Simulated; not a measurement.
# NaPd3: properties of a relaxed candidate, part 3 of 3

This session takes a relaxed cell of NaPd3 and sets out to get its elastic tensor and repeat the electronic structure at other levels of theory.

DFT PBE, scalar-relativistic, plane waves, PAW.

## 4. Level of theory: LDA

Contents of input.yaml:

```yaml
crystal:
  lattice:
    - [5.6951818974, -2.89e-08, 0.0]
    - [-2.8475909237, 4.9321722167, 0.0]
    - [0.0, 0.0, 4.662823]
  atoms:
    - { symbol: Na, position: [0.6666666667, 0.3333333333, 0.25] }
    - { symbol: Na, position: [0.3333333333, 0.6666666667, 0.75] }
    - { symbol: Pd, position: [0.325986, 0.162993, 0.75] }
    - { symbol: Pd, position: [0.837007, 0.162993, 0.75] }
    - { symbol: Pd, position: [0.837007, 0.674014, 0.75] }
    - { symbol: Pd, position: [0.674014, 0.837007, 0.25] }
    - { symbol: Pd, position: [0.162993, 0.837007, 0.25] }
    - { symbol: Pd, position: [0.162993, 0.325986, 0.25] }
basis:
  ecutwfc: 420
kpoints:
  mp_grid: { grid: [12, 12, 8] }
  band_path:
    path:
      - [[0.0, 0.0, 0.0], [0.5, 0.0, 0.0], [0.33333333, 0.33333333, 0.0], [0.0, 0.0, 0.0], [0.0, 0.0, 0.5], [0.5, 0.0, 0.5], [0.33333333, 0.33333333, 0.5], [0.0, 0.0, 0.5]]
      - [[0.5, 0.0, 0.5], [0.5, 0.0, 0.0]]
      - [[0.33333333, 0.33333333, 0.5], [0.33333333, 0.33333333, 0.0]]
    npoints: 14
hamiltonian:
  xc: lda
scf:
  occupations: { method: gaussian, width: 0.1 }
  n_extra_bands: 20
output:
  forces: true
  stress: true
  eigenvalues: true
  populations: true
  dos: { projected: true, de: 0.02, nscf_kmesh: { grid: [15, 15, 10] } }
  bader: true
  write_density: true
  write_potential: true
  elf: true
  volumetric_format: npy
```

Launch:

```sh
$ dft run input.yaml --threads 4 --pin off --max-ram 8192MiB --backend cpu --events-out ev --progress --plain --runs-dir out
```

Standard output:

```text
Warning: RAYON_NUM_THREADS=4 ignored (pool sized by the plan → 4); use --threads N
scf.n_extra_bands = 20 over 63 filled bands (N_el = 126.0): the run solves 83 bands
Engine: dft, x86_64-unknown-linux-gnu
Pseudopotentials: kind: paw
Pseudopotential: Na, paw, valence charge 9, recommended cutoff 420 eV (normal), Na.paw
Pseudopotential: Pd, paw, valence charge 18, recommended cutoff 420 eV (normal), Pd.paw
Functional definition: SPW92
  exchange = slater_x
  correlation = pw_c
Crystal: 8 atoms, lattice volume = 130.977 Å³
Basis set: ecut = 420 eV, 2607 PW (Γ)
Bands: 83, of which v1, the nominal top of the filled ones, is band 63 counted from 1 (62 counted from 0)
Symmetry: 24 space group operations
Space group: P63/mmc (ITA 194), of the structure as read, at distance tolerance 5.1e-5 Å
k-points: 95 of 1152
Non-local potential: Na, projectors of the file, l = 0: 3, l = 1: 2, l = 2: 1
Non-local potential: Pd, projectors of the file, l = 0: 2, l = 1: 2, l = 2: 2, l = 3: 1
PAW form: soft (Blöchl's): semilocal exchange-correlation on the pseudo side does not see the compensation charge
PAW frozen core: Na, regenerated for the run's functional, and the local potential with it (the file was generated under x = pbe(κ = 0.804, μ = 0.2195149727645171), c = pbe(β = 0.06672455060314922))
PAW frozen core: Pd, regenerated for the run's functional, and the local potential with it (the file was generated under x = pbe(κ = 0.804, μ = 0.2195149727645171), c = pbe(β = 0.06672455060314922))
PAW one-centre angular grid: Na, 110 points (default); XC on 64 Gauss nodes
PAW one-centre angular grid: Pd, 590 points (default); XC on 64 Gauss nodes
Initial density: superposition of atomic densities (neutral atoms: chi_scale 0, normalization atom), corrected by the library's trained network
Initial wavefunctions: pseudopotential atomic-orbital guess
Functional: x = slater, c = lda
SCF iter   1: F=—  HF=-43999.853884 eV  |F-HF|=—  |Δ(HF+E_count)|=         —  Δρ=1.43e-2  dr2=2.45e-1  ethr=1.77e-3  ⟨swp⟩=5.1  Hψ=28632  notcnv=0  defer=684
preconditioner: auto → Kerker (q_TF=auto, 2.711 Å⁻¹)  [metal: Δε(μ)=0.008 eV  Ē_g=13.224 eV  σ=0.100 eV  W_gap=0.04  n_scr=46 (ndim 8)  ℏωp=27.9 eV  f_vac=0.000  D(μ)=11.76/eV (n_scr^D=136)]
SCF iter   2: F=—  HF=-43999.803377 eV  |F-HF|=—  |Δ(HF+E_count)|=   5.05e-2  Δρ=5.90e-3  dr2=4.79e-2  ethr=1.94e-4  ⟨swp⟩=1.0  Hψ=9120  notcnv=0  defer=788
SCF iter   3: F=—  HF=-43999.792088 eV  |F-HF|=—  |Δ(HF+E_count)|=   1.13e-2  Δρ=1.33e-3  dr2=4.05e-3  ethr=3.80e-5  ⟨swp⟩=2.0  Hψ=8203  notcnv=0  defer=788
SCF iter   4: F=—  HF=-43999.791098 eV  |F-HF|=—  |Δ(HF+E_count)|=   9.90e-4  Δρ=4.70e-4  dr2=7.73e-4  ethr=3.22e-6  ⟨swp⟩=2.1  Hψ=9992  notcnv=0  defer=788
SCF iter   5: F=—  HF=-43999.790828 eV  |F-HF|=—  |Δ(HF+E_count)|=   2.70e-4  Δρ=2.08e-4  dr2=8.52e-5  ethr=6.13e-7  ⟨swp⟩=2.0  Hψ=9529  notcnv=0  defer=788
SCF iter   6: F=—  HF=-43999.790791 eV  |F-HF|=—  |Δ(HF+E_count)|=   3.65e-5  Δρ=6.89e-5  dr2=5.74e-6  ethr=6.76e-8  ⟨swp⟩=2.1  Hψ=11747  notcnv=0  defer=788
SCF iter   7: F=—  HF=-43999.790789 eV  |F-HF|=—  |Δ(HF+E_count)|=   1.85e-6  Δρ=1.66e-5  dr2=3.16e-7  ethr=4.55e-9  ⟨swp⟩=2.0  Hψ=9671  notcnv=0  defer=788
SCF iter   8: F=-43999.790789 eV  HF=-43999.790789 eV  |F-HF|=2.82e-9  |Δ(HF+E_count)|=   3.57e-8  Δρ=3.63e-6  dr2=1.25e-8  ethr=7.94e-11  ⟨swp⟩=13.4  Hψ=53794  notcnv=0
SCF 1 converged in 8 iterations: F = -43999.790789 eV  dr2 = 1.25e-8
NSCF: frozen V_eff on 129 k-points
NSCF: frozen V_eff on 162 k-points
SCF converged after 8 iterations
Free energy (F): -43999.790789 eV
Harris-Foulkes:  -43999.790789 eV  (|F-HF|=2.82e-9)
Internal energy: -43999.732243 eV  (E = F + TS)
E sigma→0 (E₀):  -43999.761516 eV
Entropy (-TS):   -0.058546 eV (-7.318 meV/atom)
Fermi energy:    13.748525 eV
--- Per-component energies (eV) ---
  E_band       = -1641.970989
  E_kinetic    = 3323.974865
  E_local      = -14730.823826  (includes V_loc(G=0)·N_el)
  E_nonlocal   = 1575.841652
  E_hartree    = 5813.937740
  E_xc         = -1077.768404
  E_vxc        = -1361.261652  (∫ρ·V_xc dr)
  E_paw        = -22229.521518  (= ΣΔE_a)
  E_vpaw       = -2077.579355  (= ΣTr[D̂ρ^β])
  E_aug_tail   = 0.001196  (compensation charges beyond the density's cutoff)
  E_ewald      = -16679.740130
  E_core_change = 4.366183  (= ΣΔE_core)
  E_smearing   = -0.058546  (= −TS)
  E_closure    = -0.000000  (closes the sum)
  Σ components = -43999.790789   (vs F -43999.790789, Δ=0.00e0)
--- Forces (eV/Å), atoms counted from 1 ---
  atom   1  Na     0.00000000    -0.00000000     0.00000000
  atom   2  Na    -0.00000000     0.00000000    -0.00000000
  atom   3  Pd    -0.19211101    -0.11091534    -0.00000000
  atom   4  Pd     0.19211101    -0.11091535     0.00000000
  atom   5  Pd     0.00000000     0.22183069    -0.00000000
  atom   6  Pd     0.19211101     0.11091534     0.00000000
  atom   7  Pd    -0.19211101     0.11091535     0.00000000
  atom   8  Pd    -0.00000000    -0.22183069     0.00000000
  max |Σ_I F_I| component: 1.11e-16 eV/Å
--- Stress (GPa, compression-positive) ---
      -10.255648       0.000000      -0.000000
        0.000000     -10.255648      -0.000000
       -0.000000      -0.000000     -10.426753
  P = ⅓ Tr σ = -10.3127 GPa (-103.127 kbar)
--- Band table (eV; the first three rows and the last of 95) ---
  k-point 0: bands = ["-69.7475", "-69.7230", "-69.7230", "-69.7225", "-69.7107", "-69.7107", "-36.0862", "-36.0852", "-35.6745", "-35.6302", "-35.6250", "-35.5656", "-35.5656", "-35.5622", "-35.5622", "-35.5503", "-35.5503", "-35.4888", "-35.4478", "-35.4478", "-35.4458", "-35.4458", "-35.4328", "-35.4328", "-35.4202", "-35.4158", "-8.6419", "-8.6419", "-8.6391", "-8.6321", "-8.6321", "-8.6291", "7.9262", "9.8072", "9.8322", "9.8379", "10.1030", "10.1030", "10.2748", "10.2748", "10.2853", "10.7074", "10.7074", "11.3451", "11.5596", "11.5596", "11.7592", "11.8873", "11.8873", "11.9563", "12.3715", "12.3715", "12.6876", "12.6876", "12.9312", "12.9312", "12.9969", "12.9969", "13.0293", "13.0293", "13.8105", "13.9069", "13.9922", "15.3283", "15.3761", "16.3277", "16.3277", "16.7548", "17.5678", "17.5678", "20.5126", "22.3164", "22.3164", "22.8570", "22.8570", "24.2197", "24.2597", "24.6871", "24.6871", "25.3538", "25.3538", "26.7150", "26.9404"]
  k-point 1: bands = ["-69.7466", "-69.7234", "-69.7225", "-69.7225", "-69.7111", "-69.7111", "-36.0862", "-36.0854", "-35.6742", "-35.6411", "-35.6076", "-35.5821", "-35.5821", "-35.5667", "-35.5667", "-35.5294", "-35.5294", "-35.4862", "-35.4510", "-35.4510", "-35.4456", "-35.4456", "-35.4296", "-35.4296", "-35.4228", "-35.4224", "-8.6414", "-8.6414", "-8.6391", "-8.6324", "-8.6324", "-8.6299", "8.0463", "9.7004", "9.8390", "9.8545", "10.1435", "10.1435", "10.1702", "10.1702", "10.4719", "10.8153", "10.8153", "11.3173", "11.3173", "11.3560", "11.4218", "12.0009", "12.0009", "12.2751", "12.5238", "12.5238", "12.6509", "12.6509", "12.7168", "12.7168", "13.0372", "13.0372", "13.3395", "13.3395", "13.7425", "13.8539", "13.9862", "14.6508", "15.4022", "16.2824", "16.2824", "17.0113", "17.5385", "17.5385", "21.0281", "21.6938", "21.6938", "22.0730", "22.0730", "23.9155", "24.0599", "25.5623", "25.5623", "26.2290", "26.2290", "26.9762", "27.1557"]
  k-point 2: bands = ["-69.7438", "-69.7262", "-69.7212", "-69.7212", "-69.7125", "-69.7125", "-36.0862", "-36.0860", "-35.6729", "-35.6509", "-35.5972", "-35.5972", "-35.5797", "-35.5781", "-35.5781", "-35.5023", "-35.5023", "-35.4788", "-35.4556", "-35.4556", "-35.4447", "-35.4447", "-35.4416", "-35.4302", "-35.4264", "-35.4264", "-8.6401", "-8.6401", "-8.6389", "-8.6332", "-8.6332", "-8.6320", "8.3849", "9.5679", "9.8404", "9.9183", "10.0604", "10.0604", "10.2534", "10.2534", "10.8042", "10.8905", "10.8905", "10.9058", "10.9095", "10.9095", "11.6462", "12.3644", "12.3644", "12.4685", "12.5118", "12.5118", "12.5711", "12.5711", "12.7812", "12.7812", "13.0493", "13.0493", "13.4132", "13.4606", "13.7457", "13.7457", "13.8584", "13.9690", "15.6457", "16.1993", "16.1993", "17.0953", "17.4248", "17.4248", "20.7459", "20.7459", "20.9689", "20.9689", "22.0858", "23.3434", "23.9655", "26.8710", "26.8710", "27.7144", "27.8756", "27.8756", "27.8853"]
  k-point 94: bands = ["-69.7286", "-69.7286", "-69.7232", "-69.7232", "-69.7168", "-69.7168", "-36.0905", "-36.0905", "-35.6076", "-35.6076", "-35.5905", "-35.5905", "-35.5792", "-35.5792", "-35.5143", "-35.5143", "-35.4982", "-35.4982", "-35.4759", "-35.4759", "-35.4721", "-35.4721", "-35.4522", "-35.4522", "-35.4382", "-35.4382", "-8.6455", "-8.6455", "-8.6402", "-8.6402", "-8.6314", "-8.6314", "10.1142", "10.1142", "10.1981", "10.1981", "10.6400", "10.6400", "10.8615", "10.8615", "10.9876", "10.9876", "11.0618", "11.0618", "11.2743", "11.2743", "11.3976", "11.3976", "11.5572", "11.5572", "12.0280", "12.0280", "12.0572", "12.0572", "12.5639", "12.5639", "12.6270", "12.6270", "13.0983", "13.0983", "13.5997", "13.5997", "13.8444", "13.8444", "14.2467", "14.2467", "14.7030", "14.7030", "19.7391", "19.7391", "20.9900", "20.9900", "22.4331", "22.4331", "26.1282", "26.1282", "26.2963", "26.2963", "26.8109", "26.8109", "27.3279", "27.3279", "27.6712"]
--- Löwdin populations: 8 sites ---
  site symbol       q [e]
     0     Na      9.4584
     1     Na      9.4584
     2     Pd     17.4955
     3     Pd     17.4955
     4     Pd     17.4955
     5     Pd     17.4955
     6     Pd     17.4955
     7     Pd     17.4955
  spilling = 0.016747 (of n_electrons = 126.000000)
--- Bader charges: 8 sites ---
  site symbol  charge [e]  shift [e]
     0     Na      0.7442     0.0002
     1     Na      0.7442     0.0002
     2     Pd     -0.2481     0.0001
     3     Pd     -0.2481     0.0001
     4     Pd     -0.2481     0.0001
     5     Pd     -0.2481     0.0001
     6     Pd     -0.2481     0.0001
     7     Pd     -0.2481     0.0001
  estimated error of the sums over rays = 1.6e-4 e
```

Run time: 54 s. Hardware: 4 threads of Intel Xeon Platinum 8259CL at 2.50GHz (Skylake/Cascade Lake), shared host; peak memory 1.4 GiB.

Per atom:

| atom | Löwdin electrons | Bader charge (e) | Bader volume (Å³) |
| --- | --- | --- | --- |
| Na1 | 9.46 | +0.74 | 7.4 |
| Na2 | 9.46 | +0.74 | 7.4 |
| Pd3 | 17.50 | -0.25 | 19.4 |
| Pd4 | 17.50 | -0.25 | 19.4 |
| Pd5 | 17.50 | -0.25 | 19.4 |
| Pd6 | 17.50 | -0.25 | 19.4 |
| Pd7 | 17.50 | -0.25 | 19.4 |
| Pd8 | 17.50 | -0.25 | 19.4 |

The Löwdin counts miss 2.11 of the 126 electrons, which the atomic orbitals do not span, so they are no charges.

bands.tsv at the labelled points (eV, zero at the Fermi level; the bands nearest the Fermi level):

| point | band 60 | band 61 | band 62 | band 63 | band 64 | band 65 | band 66 | band 67 |
| --- | --- | --- | --- | --- | --- | --- | --- | --- |
| Γ | -0.72 | 0.06 | 0.16 | 0.24 | 1.58 | 1.63 | 2.58 | 2.58 |
| M | -0.94 | -0.87 | -0.73 | 0.01 | 0.02 | 0.63 | 2.31 | 3.96 |
| K | -0.75 | -0.68 | -0.68 | -0.57 | -0.57 | 0.00 | 4.36 | 4.76 |
| Γ | -0.72 | 0.06 | 0.16 | 0.24 | 1.58 | 1.63 | 2.58 | 2.58 |
| A | -0.21 | -0.21 | -0.21 | 0.16 | 0.16 | 2.76 | 2.76 | 2.95 |
| L | -0.66 | -0.36 | -0.36 | -0.02 | -0.02 | 0.40 | 0.40 | 3.08 |
| H | -0.65 | -0.15 | -0.15 | 0.10 | 0.10 | 0.50 | 0.50 | 0.95 |
| A | -0.21 | -0.21 | -0.21 | 0.16 | 0.16 | 2.76 | 2.76 | 2.95 |
| L | -0.66 | -0.36 | -0.36 | -0.02 | -0.02 | 0.40 | 0.40 | 3.08 |
| M | -0.94 | -0.87 | -0.73 | 0.01 | 0.02 | 0.63 | 2.31 | 3.96 |
| H | -0.65 | -0.15 | -0.15 | 0.10 | 0.10 | 0.50 | 0.50 | 0.95 |
| K | -0.75 | -0.68 | -0.68 | -0.57 | -0.57 | 0.00 | 4.36 | 4.76 |

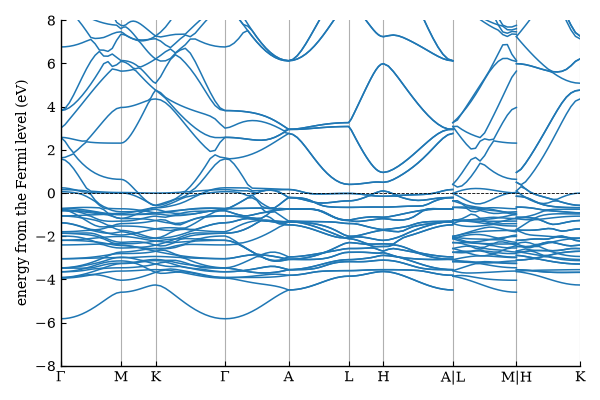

Bands along the path. Deeper bands lie below the window drawn.

States per cell in windows of 1 eV, from dos.tsv and pdos.tsv (zero at the Fermi level):

```csv
from,to,total,Na 3s,Pd 4d
-5,-4,1.77,0.67,0.76
-4,-3,14.60,0.59,13.43
-3,-2,15.46,0.48,14.56
-2,-1,16.53,0.26,15.81
-1,0,13.32,0.47,12.34
0,1,3.71,0.38,2.19
1,2,1.71,0.20,0.21
2,3,2.31,0.07,0.19
3,4,2.25,0.03,0.11
4,5,2.05,0.02,0.07
5,6,1.52,0.01,0.03
```

Below -5 eV lie 64 or so more states.

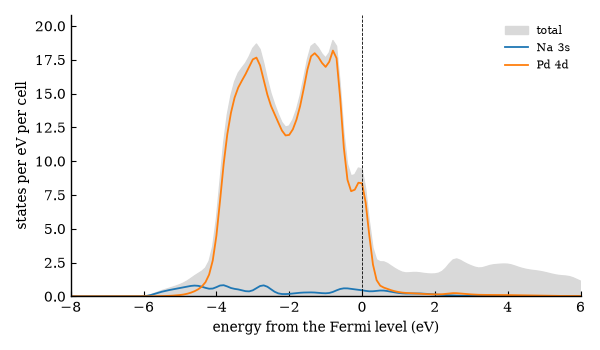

Total and projected density of states, smoothed over about 0.40 eV.

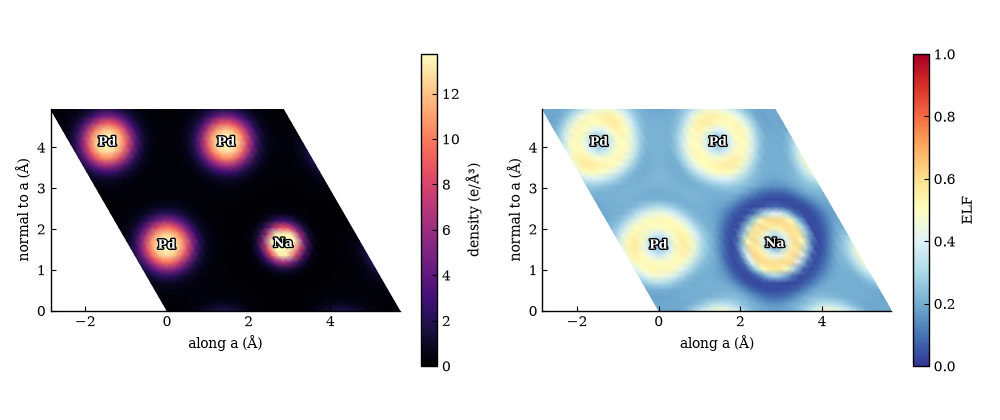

Density (left) and ELF (right) in a lattice plane of the grid's cell (edges 5.70 and 5.70 Å, at 0.250 of the third edge), which holds Na and Pd. Only atoms in the plane are labelled; the density scale stops at 13.74 e/Å³. Both are smooth fields of the valence electrons: close to the nuclei they are not physical.

## 5. Comparison of the levels of theory

| level | gap (eV) | pressure (GPa) | CPU time | against the first |
| --- | --- | --- | --- | --- |
| PBE | 0.00 | 0.0 | 3.6 min | × 1 |
| r2SCAN | 0.00 | -3.5 | 5.2 min | × 1.4 |
| LDA | 0.00 | -10.3 | 3.6 min | × 0.98 |

All at the geometry relaxed with the first.

## 6. Outcome

The summary covers parts 1 to 3.

| quantity | value |
| --- | --- |
| gap (r2SCAN) | none (metal) |
| states at the Fermi level (r2SCAN) | 13.44 per eV per cell |
| Bader charges (r2SCAN) | Na +0.78, Pd -0.26 e |
| gap (LDA) | none (metal) |
| states at the Fermi level (LDA) | 12.42 per eV per cell |
| Bader charges (LDA) | Na +0.74, Pd -0.25 e |

What this shows: All levels find a metal. At this fixed cell LDA gives -10.3 GPa, so it would relax to a smaller volume.
